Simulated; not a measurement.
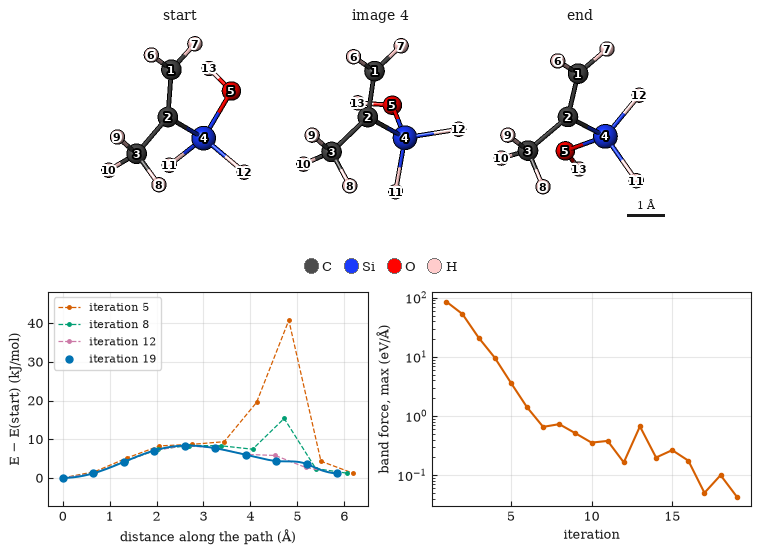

A nudged-elastic-band calculation for C3H8OSi. Images are numbered from 0 (start) to 9 (end). The plot follows the band through its iterations. The picture is a ball-and-stick view, seen from a free direction.

Theory: RKS PBE/def2-SVP. Set-up: 8 movable images; no climbing image; force threshold 0.05 eV/Å; iteration limit 60; starting path through a guess of the saddle point.

> How did the profile develop, and is the result final?

The run is converged, with reservations. The band converged in 19 iterations. The largest component of the band force went from 86 to 0.044 eV/Å. No image climbed, so unless symmetry puts the highest image on the saddle point, the true maximum along this path can be higher. The first iteration put the highest image at 1202.5 kJ/mol. Forward barrier 8.4 kJ/mol, backward barrier 7.1 kJ/mol, with image 4 at the top; the reaction energy is +1.2 kJ/mol.

Run time: the PBE/def2-SVP path search behind this (13 atoms in its input) took 5.6 min of wall time on 2 threads of Arm Neoverse V1, with a peak memory of 0.16 GiB. The host was shared with other jobs. The program was a development build.
